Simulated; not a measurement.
**Zn4SO3: properties of a relaxed candidate**

Aim: for this structure of Zn4SO3, compute bands, density of states and charges, tighten the relaxation and test it by its phonons.

Method: DFT PBE, scalar-relativistic, plane waves, PAW.

1 further run of the same task is left out (set aside as unsound or not needed). Runs told in other sessions of the task aren't counted.

## (1) The system as given

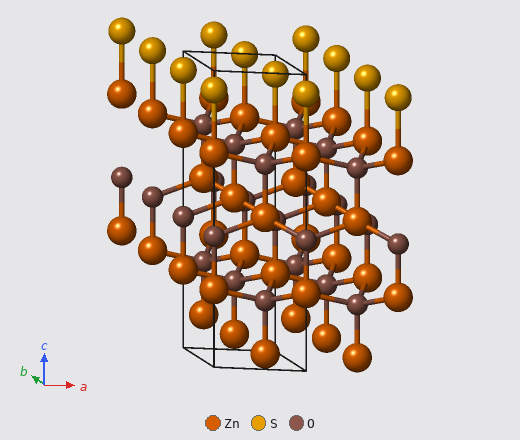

The starting structure, seen slightly off an axis (zinc orange, sulfur amber, oxygen brown). 2×3×1 cells are drawn. Atoms on the faces are drawn again on the opposite ones.

Coordinates:

```
CELL_PARAMETERS angstrom
3.42370 0.00000 0.00000
-1.71185 2.96501 0.00000
0.00000 0.00000 11.10118
ATOMIC_POSITIONS crystal
Zn 0.66667 0.33333 0.03205
Zn 0.66667 0.33333 0.49178
Zn 0.00000 0.00000 0.26205
Zn 0.00000 0.00000 0.72330
S 0.00000 0.00000 0.93561
O 0.66667 0.33333 0.21123
O 0.66667 0.33333 0.67205
O 0.00000 0.00000 0.44194
```

It is the end of an earlier relaxation with the same method, from a generated guess; it is a trial structure. At a tolerance of 0.05 Å it has space group P3m1 (No. 156); it has 14.09 Å³/atom, an uncorrected energy of -1.18 eV/atom over the elements.

## (2) Bands, states and charges

Input file input.yaml:

```yaml
crystal:
  lattice:
    - [3.4236971711, 0.0, 0.0]
    - [-1.7118485855, 2.965008725, 0.0]
    - [0.0, 0.0, 11.1011806]
  atoms:
    - { symbol: Zn, position: [0.6666666667, 0.3333333333, 0.032051] }
    - { symbol: Zn, position: [0.6666666667, 0.3333333333, 0.491776] }
    - { symbol: Zn, position: [0.0, 0.0, 0.262052] }
    - { symbol: Zn, position: [0.0, 0.0, 0.723295] }
    - { symbol: S, position: [0.0, 0.0, 0.935613] }
    - { symbol: O, position: [0.6666666667, 0.3333333333, 0.211226] }
    - { symbol: O, position: [0.6666666667, 0.3333333333, 0.672048] }
    - { symbol: O, position: [0.0, 0.0, 0.441939] }
basis:
  ecutwfc: 420
kpoints:
  mp_grid: { grid: [12, 12, 4] }
  band_path:
    path:
      - [[0.0, 0.0, 0.0], [0.5, 0.0, 0.0], [0.33333333, 0.33333333, 0.0], [0.0, 0.0, 0.0], [0.0, 0.0, 0.5], [0.5, 0.0, 0.5], [0.33333333, 0.33333333, 0.5], [0.0, 0.0, 0.5]]
      - [[0.5, 0.0, 0.5], [0.5, 0.0, 0.0]]
      - [[0.33333333, 0.33333333, 0.5], [0.33333333, 0.33333333, 0.0]]
    npoints: 14
hamiltonian:
  xc: pbe
scf:
  occupations: { method: gaussian, width: 0.1 }
  n_extra_bands: 20
output:
  forces: true
  stress: true
  eigenvalues: true
  populations: true
  dos: { projected: true, de: 0.02, nscf_kmesh: { grid: [15, 15, 5] } }
  bader: true
  write_density: true
  write_potential: true
  elf: true
  volumetric_format: npy
```

Run with:

```
dft run input.yaml --threads 4 --pin off --max-ram 8192MiB --backend cpu --events-out ev --progress --plain --runs-dir out
```

Output:

```text
Warning: RAYON_NUM_THREADS=4 ignored (pool sized by the plan → 4); use --threads N
scf.n_extra_bands = 20 over 36 filled bands (N_el = 72.0): the run solves 56 bands
Engine: dft, x86_64-unknown-linux-gnu
Pseudopotentials: kind: paw
Pseudopotential: Zn, paw, valence charge 12, recommended cutoff 420 eV (normal), Zn.paw
Pseudopotential: S, paw, valence charge 6, recommended cutoff 420 eV (normal), S.paw
Pseudopotential: O, paw, valence charge 6, recommended cutoff 420 eV (normal), O.paw
Functional definition: PBE
  parameter kappa = 0.804
  parameter beta = 0.06672455060314922
  exchange = pbe_x(kappa = kappa, mu = beta*pi^2/3)
  correlation = pbe_c(beta = beta)
Crystal: 8 atoms, lattice volume = 112.691 Å³
Basis set: ecut = 420 eV, 2185 PW (Γ), exchange–correlation on 48×48×150 points (8 copies of the dense FFT grid, shifted against one another)
Bands: 56, of which v1, the nominal top of the filled ones, is band 36 counted from 1 (35 counted from 0)
Symmetry: 6 space group operations
Space group: P3m1 (ITA 156), of the structure as read, at distance tolerance 4.8e-5 Å
k-points: 69 of 576 (time reversal used)
Non-local potential: Zn, projectors of the file, l = 0: 2, l = 1: 2, l = 2: 3, l = 3: 1
Non-local potential: S, projectors of the file, l = 0: 2, l = 1: 2, l = 2: 2
Non-local potential: O, projectors of the file, l = 0: 2, l = 1: 2, l = 2: 1
PAW form: soft (Blöchl's): semilocal exchange-correlation on the pseudo side does not see the compensation charge
PAW one-centre angular grid: Zn, 590 points (default); XC on 64 Gauss nodes
PAW one-centre angular grid: S, 110 points (default); XC on 64 Gauss nodes
PAW one-centre angular grid: O, 110 points (default); XC on 64 Gauss nodes
Initial density: superposition of atomic densities (neutral atoms: chi_scale 0, normalization atom), corrected by the library's trained network
Initial wavefunctions: pseudopotential atomic-orbital guess
Functional: x = pbe(κ = 0.804, μ = 0.2195149727645171), c = pbe(β = 0.06672455060314922)
SCF iter   1: F=—  HF=-15882.496078 eV  |F-HF|=—  |Δ(HF+E_count)|=         —  Δρ=1.85e-3  dr2=9.96e-3  ethr=1.77e-3  ⟨swp⟩=6.4  Hψ=17134  notcnv=0  defer=448
preconditioner: auto → LDOS  [metal: Δε(μ)=0.041 eV  Ē_g=15.223 eV  σ=0.100 eV  W_gap=0.23  n_scr=38 (ndim 8)  ℏωp=29.7 eV  f_vac=0.039  D(μ)=0.47/eV (n_scr^D=2)  β→1.0]
SCF iter   2: F=—  HF=-15882.497328 eV  |F-HF|=—  |Δ(HF+E_count)|=   1.25e-3  Δρ=2.32e-3  dr2=9.70e-3  ethr=1.38e-5  ⟨swp⟩=2.2  Hψ=6564  notcnv=0  defer=541
SCF iter   3: F=—  HF=-15882.495483 eV  |F-HF|=—  |Δ(HF+E_count)|=   1.85e-3  Δρ=1.27e-3  dr2=2.18e-3  ethr=1.35e-5  ⟨swp⟩=2.0  Hψ=5226  notcnv=0  defer=541
SCF iter   4: F=—  HF=-15882.494947 eV  |F-HF|=—  |Δ(HF+E_count)|=   5.36e-4  Δρ=2.00e-4  dr2=5.19e-5  ethr=3.02e-6  ⟨swp⟩=2.6  Hψ=5608  notcnv=0  defer=531
SCF iter   5: F=—  HF=-15882.494929 eV  |F-HF|=—  |Δ(HF+E_count)|=   1.83e-5  Δρ=1.36e-4  dr2=1.53e-5  ethr=7.21e-8  ⟨swp⟩=2.0  Hψ=5537  notcnv=0  defer=527
SCF iter   6: F=—  HF=-15882.494924 eV  |F-HF|=—  |Δ(HF+E_count)|=   4.35e-6  Δρ=3.54e-5  dr2=8.29e-7  ethr=2.13e-8  ⟨swp⟩=2.1  Hψ=5016  notcnv=0  defer=526
SCF iter   7: F=—  HF=-15882.494924 eV  |F-HF|=—  |Δ(HF+E_count)|=   2.38e-7  Δρ=1.08e-5  dr2=1.11e-7  ethr=1.15e-9  ⟨swp⟩=2.0  Hψ=5179  notcnv=0  defer=526
SCF iter   8: F=-15882.494924 eV  HF=-15882.494924 eV  |F-HF|=2.14e-9  |Δ(HF+E_count)|=   3.10e-8  Δρ=2.64e-6  dr2=5.47e-9  ethr=1.39e-10  ⟨swp⟩=14.1  Hψ=27480  notcnv=0
SCF 1 converged in 8 iterations: F = -15882.494924 eV  dr2 = 5.47e-9
NSCF: frozen V_eff on 129 k-points
NSCF: frozen V_eff on 119 k-points
SCF converged after 8 iterations
Free energy (F): -15882.494924 eV
Harris-Foulkes:  -15882.494924 eV  (|F-HF|=2.14e-9)
Internal energy: -15882.492456 eV  (E = F + TS)
E sigma→0 (E₀):  -15882.493690 eV
Entropy (-TS):   -0.002468 eV (-0.309 meV/atom)
Fermi energy:    7.632047 eV
--- Per-component energies (eV) ---
  E_band       = 74.518060
  E_kinetic    = 1152.470617
  E_local      = -8529.526312  (includes V_loc(G=0)·N_el)
  E_nonlocal   = 2644.645105
  E_hartree    = 3550.483521
  E_xc         = -863.362453
  E_vxc        = -572.959138  (∫ρ·V_xc dr)
  E_paw        = -8398.640892  (= ΣΔE_a)
  E_vpaw       = -1721.085155  (= ΣTr[D̂ρ^β])
  E_aug_tail   = 0.005737  (compensation charges beyond the density's cutoff)
  E_ewald      = -5438.567778
  E_smearing   = -0.002468  (= −TS)
  E_closure    = -0.000000  (closes the sum)
  Σ components = -15882.494924   (vs F -15882.494924, Δ=0.00e0)
--- Forces (eV/Å), atoms counted from 1 ---
  atom   1  Zn     0.00000000    -0.00000000     0.00181415
  atom   2  Zn     0.00000000     0.00000000     0.00256128
  atom   3  Zn     0.00000000     0.00000000     0.00186236
  atom   4  Zn     0.00000000    -0.00000000     0.00210710
  atom   5  S     -0.00000000     0.00000000    -0.00248947
  atom   6  O      0.00000000     0.00000000    -0.00196861
  atom   7  O      0.00000000    -0.00000000    -0.00148081
  atom   8  O     -0.00000000     0.00000000    -0.00243560
  max |Σ_I F_I| component: 2.96e-5 eV/Å
--- Stress (GPa, compression-positive) ---
       -0.006711       0.000000       0.000000
        0.000000      -0.006711       0.000000
        0.000000       0.000000       0.002850
  P = ⅓ Tr σ = -0.0035 GPa (-0.035 kbar)
--- Band table (eV; the first three rows and the last of 69) ---
  k-point 0: bands = ["-11.3255", "-11.0193", "-10.7144", "-6.2417", "0.4338", "0.5646", "0.5856", "0.5856", "0.7431", "0.7431", "0.7711", "0.7711", "0.8096", "0.8517", "0.8517", "1.1019", "1.2928", "1.2928", "1.5394", "1.5394", "1.6200", "1.6200", "1.8142", "1.8142", "1.8160", "3.7744", "3.8611", "5.2594", "5.2594", "5.5659", "5.5659", "5.8857", "5.8857", "6.0774", "6.9668", "7.6630", "7.6630", "9.4196", "9.9273", "12.3103", "13.6204", "14.8165", "15.4561", "15.4561", "16.6241", "17.5982", "17.5982", "17.9484", "17.9484", "18.7738", "18.7738", "18.8487", "20.1827", "20.1827", "20.9671", "21.9666"]
  k-point 1: bands = ["-11.3247", "-11.0212", "-10.7133", "-6.2416", "0.4524", "0.5852", "0.5852", "0.5855", "0.7396", "0.7396", "0.7783", "0.7783", "0.8055", "0.8481", "0.8481", "0.9552", "1.2934", "1.2934", "1.5380", "1.5380", "1.6208", "1.6208", "1.8144", "1.8144", "2.0791", "3.1971", "4.4377", "5.2643", "5.2643", "5.5552", "5.5552", "5.6839", "5.8914", "5.8914", "7.4016", "7.6629", "7.6629", "8.9373", "10.2365", "12.3044", "13.5273", "15.0865", "15.4551", "15.4551", "16.4184", "17.5698", "17.5698", "18.0413", "18.0413", "18.6676", "18.6676", "18.7021", "20.2403", "20.2403", "21.0287", "21.8873"]
  k-point 2: bands = ["-11.3239", "-11.0232", "-10.7122", "-6.2416", "0.4716", "0.5849", "0.5849", "0.6313", "0.7371", "0.7371", "0.7851", "0.7851", "0.7876", "0.8300", "0.8439", "0.8439", "1.2939", "1.2939", "1.5368", "1.5368", "1.6216", "1.6216", "1.8145", "1.8145", "2.5662", "2.6320", "4.9794", "5.1488", "5.2695", "5.2695", "5.5443", "5.5443", "5.8969", "5.8969", "7.6627", "7.6627", "7.9635", "8.3664", "10.4150", "12.2975", "13.4513", "15.4540", "15.4540", "15.4713", "16.0752", "17.5475", "17.5475", "18.1626", "18.1626", "18.5302", "18.5302", "18.5809", "20.2961", "20.2961", "21.0904", "21.7901"]
  k-point 68: bands = ["-10.8513", "-10.6449", "-10.4894", "-4.9152", "0.5452", "0.6267", "0.8066", "0.8383", "0.8526", "0.9867", "1.0421", "1.0751", "1.1466", "1.2508", "1.3241", "1.3357", "1.5033", "1.5303", "1.5579", "1.7067", "1.7279", "1.8270", "1.9224", "1.9305", "2.4302", "2.5019", "2.6125", "2.7427", "2.7936", "3.1497", "4.2386", "4.3485", "4.5395", "4.7744", "4.9169", "5.2226", "11.8387", "12.0733", "12.4772", "13.1363", "13.7149", "13.8395", "14.0940", "14.6222", "14.8986", "15.2272", "15.3635", "16.7491", "18.2340", "18.2807", "18.5205", "19.3746", "19.7602", "20.7968", "21.6417", "21.8339"]
--- Löwdin populations: 8 sites ---
  site symbol       q [e]
     0     Zn     10.6712
     1     Zn     10.6036
     2     Zn     10.6057
     3     Zn     10.6274
     4      S      7.0765
     5      O      7.2223
     6      O      7.2289
     7      O      7.2320
  spilling = 0.010174 (of n_electrons = 72.000000)
--- Bader charges: 8 sites ---
  site symbol  charge [e]  shift [e]
     0     Zn      0.9364     0.0080
     1     Zn      1.2059     0.0084
     2     Zn      1.2019     0.0084
     3     Zn      1.1517     0.0063
     4      S     -0.8753     0.0057
     5      O     -1.2073     0.0086
     6      O     -1.2008     0.0083
     7      O     -1.2126     0.0086
  estimated error of the sums over rays = 3.1e-4 e
```

It took 68 s on 4 threads of Intel Xeon Platinum 8259CL at 2.50GHz (Skylake/Cascade Lake), shared host; peak memory 0.92 GiB.

Per atom:

| atom | Löwdin electrons | Bader charge (e) | Bader volume (Å³) |
| --- | --- | --- | --- |
| Zn1 | 10.67 | +0.94 | 11.9 |
| Zn2 | 10.60 | +1.21 | 11.8 |
| Zn3 | 10.61 | +1.20 | 11.9 |
| Zn4 | 10.63 | +1.15 | 12.4 |
| S5 | 7.08 | -0.88 | 22.1 |
| O6 | 7.22 | -1.21 | 14.1 |
| O7 | 7.23 | -1.20 | 14.3 |
| O8 | 7.23 | -1.21 | 14.1 |

The Löwdin counts miss 0.73 of the 72 electrons, which the atomic orbitals do not span, so they are no charges.

bands.tsv at the labelled points (eV, zero at the Fermi level; the bands nearest the Fermi level):

| point | band 33 | band 34 | band 35 | band 36 | band 37 | band 38 | band 39 | band 40 |
| --- | --- | --- | --- | --- | --- | --- | --- | --- |
| Γ | -1.75 | -1.55 | -0.67 | 0.03 | 0.03 | 1.79 | 2.29 | 4.68 |
| M | -2.59 | -2.57 | -2.38 | -1.27 | 2.91 | 3.70 | 4.02 | 4.67 |
| K | -3.17 | -2.94 | -2.57 | -2.15 | 4.20 | 4.42 | 4.83 | 5.73 |
| Γ | -1.75 | -1.55 | -0.67 | 0.03 | 0.03 | 1.79 | 2.29 | 4.68 |
| A | -1.74 | -1.74 | 0.03 | 0.03 | 0.33 | 0.73 | 2.78 | 4.67 |
| L | -2.63 | -2.54 | -2.22 | -1.27 | 2.81 | 3.63 | 4.33 | 4.53 |
| H | -3.09 | -2.86 | -2.71 | -2.41 | 4.21 | 4.44 | 4.84 | 5.50 |
| A | -1.74 | -1.74 | 0.03 | 0.03 | 0.33 | 0.73 | 2.78 | 4.67 |
| L | -2.63 | -2.54 | -2.22 | -1.27 | 2.81 | 3.63 | 4.33 | 4.53 |
| M | -2.59 | -2.57 | -2.38 | -1.27 | 2.91 | 3.70 | 4.02 | 4.67 |
| H | -3.09 | -2.86 | -2.71 | -2.41 | 4.21 | 4.44 | 4.84 | 5.50 |
| K | -3.17 | -2.94 | -2.57 | -2.15 | 4.20 | 4.42 | 4.83 | 5.73 |

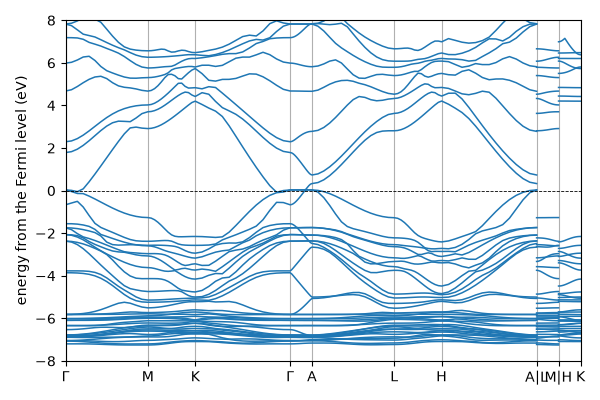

Bands along the path. Deeper bands lie below the window drawn.

States per cell in windows of 1 eV, from dos.tsv and pdos.tsv (zero at the Fermi level):

```csv
from,to,total,Zn 4s,Zn 3d,S 3p,O 2p
-7,-6,26.40,0.39,22.29,0.59,3.02
-6,-5,11.26,0.47,9.22,0.48,0.94
-5,-4,4.57,0.44,1.61,0.39,1.88
-4,-3,5.75,0.19,1.22,0.60,3.45
-3,-2,7.66,0.07,1.36,1.18,4.79
-2,-1,2.22,0.01,0.31,1.09,0.75
-1,0,0.71,0.02,0.06,0.57,0.03
0,1,0.24,0.11,0.01,0.04,0.04
1,2,0.53,0.29,0.00,0.02,0.11
2,3,1.28,0.69,0.01,0.06,0.21
3,4,2.13,1.00,0.01,0.10,0.26
4,5,2.19,0.81,0.01,0.08,0.23
5,6,3.64,1.15,0.01,0.16,0.34
```

Below -7 eV lie 13 or so more states.

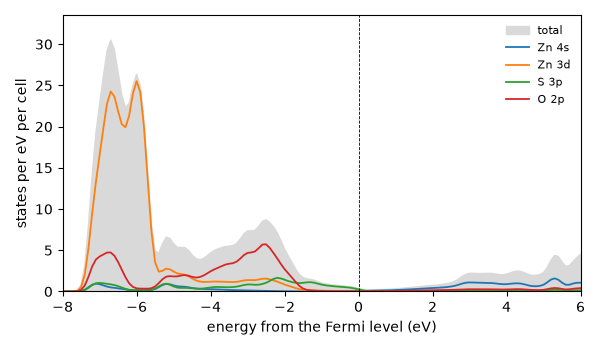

Total and projected density of states, smoothed over about 0.40 eV.

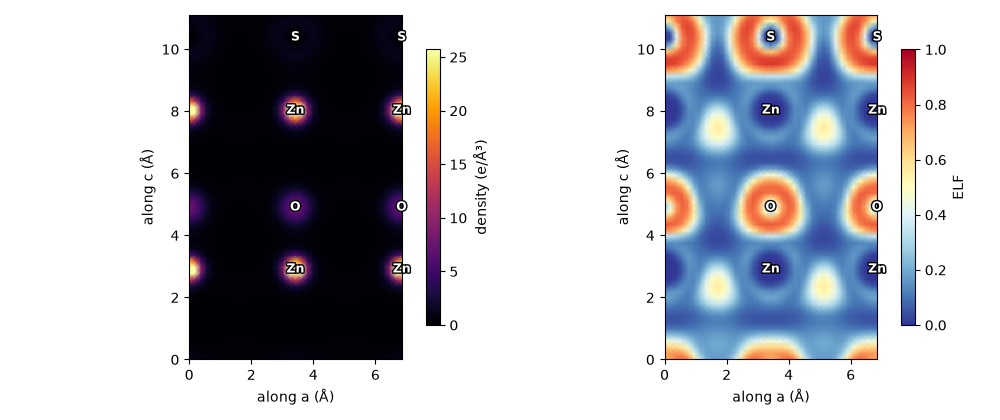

Density (left) and ELF (right) in a lattice plane of the grid's cell (edges 3.42 and 11.10 Å, at 1.000 of the third edge), which holds Zn and S and O. Only atoms in the plane are labelled; the density scale stops at 25.72 e/Å³. Both are smooth fields of the valence electrons: close to the nuclei they are not physical.

Maxima of ELF outside the ion cores: 0.88 on the S–Zn line, 0.9 Å from S; 0.83 in the shell around O, 0.6 Å from O.

## (3) Changed: occupations.width 0.005

Input file input.yaml:

```yaml
crystal:
  lattice:
    - [3.4236971711, 0.0, 0.0]
    - [-1.7118485855, 2.965008725, 0.0]
    - [0.0, 0.0, 11.1011806]
  atoms:
    - { symbol: Zn, position: [0.6666666667, 0.3333333333, 0.032051] }
    - { symbol: Zn, position: [0.6666666667, 0.3333333333, 0.491776] }
    - { symbol: Zn, position: [0.0, 0.0, 0.262052] }
    - { symbol: Zn, position: [0.0, 0.0, 0.723295] }
    - { symbol: S, position: [0.0, 0.0, 0.935613] }
    - { symbol: O, position: [0.6666666667, 0.3333333333, 0.211226] }
    - { symbol: O, position: [0.6666666667, 0.3333333333, 0.672048] }
    - { symbol: O, position: [0.0, 0.0, 0.441939] }
basis:
  ecutwfc: 420
kpoints:
  mp_grid: { grid: [12, 12, 4] }
hamiltonian:
  xc: pbe
scf:
  occupations: { method: gaussian, width: 0.005 }
output:
  forces: true
  eigenvalues: true
  stress: true
```

Run with:

```
dft run input.yaml --threads 4 --pin off --max-ram 8192MiB --backend cpu --events-out ev --progress --plain --runs-dir out
```

Output (excerpt; [...] marks lines left out):

```text
Warning: RAYON_NUM_THREADS=4 ignored (pool sized by the plan → 4); use --threads N
[...]
Pseudopotentials: kind: paw
Pseudopotential: Zn, paw, valence charge 12, recommended cutoff 420 eV (normal), Zn.paw
Pseudopotential: S, paw, valence charge 6, recommended cutoff 420 eV (normal), S.paw
Pseudopotential: O, paw, valence charge 6, recommended cutoff 420 eV (normal), O.paw
Functional definition: PBE
[...]
Crystal: 8 atoms, lattice volume = 112.691 Å³
Basis set: ecut = 420 eV, 2185 PW (Γ), exchange–correlation on 48×48×150 points (8 copies of the dense FFT grid, shifted against one another)
Bands: 44, of which v1, the nominal top of the filled ones, is band 36 counted from 1 (35 counted from 0)
Symmetry: 6 space group operations
Space group: P3m1 (ITA 156), of the structure as read, at distance tolerance 4.8e-5 Å
k-points: 69 of 576 (time reversal used)
[...]
SCF converged after 9 iterations
Free energy (F): -15882.493734 eV
[...]
E sigma→0 (E₀):  -15882.493721 eV
Entropy (-TS):   -0.000026 eV (-0.003 meV/atom)
Fermi energy:    7.558948 eV
[...]
--- Forces (eV/Å), atoms counted from 1 ---
  atom   1  Zn     0.00000000     0.00000000     0.00308477
  atom   2  Zn     0.00000000     0.00000000     0.00184721
  atom   3  Zn     0.00000000     0.00000000     0.00253772
  atom   4  Zn     0.00000000     0.00000000    -0.00001510
  atom   5  S      0.00000000     0.00000000    -0.00181397
  atom   6  O     -0.00000000     0.00000000    -0.00335602
  atom   7  O      0.00000000    -0.00000000    -0.00016793
  atom   8  O     -0.00000000     0.00000000    -0.00225375
[...]
--- Stress (GPa, compression-positive) ---
       -0.012982       0.000000       0.000000
        0.000000      -0.012982       0.000000
        0.000000       0.000000       0.007110
  P = ⅓ Tr σ = -0.0063 GPa (-0.063 kbar)
--- Band table (eV; the first three rows and the last of 69) ---
[...]
```

Run time: 7.9 s. Hardware: 4 threads of Intel Xeon Platinum 8259CL at 2.50GHz (Skylake/Cascade Lake), shared host; peak memory 0.63 GiB.

| run | ending | energy change | pressure (GPa) | gap (eV) | force (eV/Å) | cycles | time |
| --- | --- | --- | --- | --- | --- | --- | --- |
| step 2 | converged | 0 | 0.0 | 0.00 | 0.00 | 8 | 68 s |
| variant | converged | 0.0 meV/atom (σ→0) | 0.0 | 0.00 | 0.00 | 9 | 7.9 s |

Changing the smearing leaves the energy as it was (0.0 meV/atom).

(Continued in part 2 of 2.)
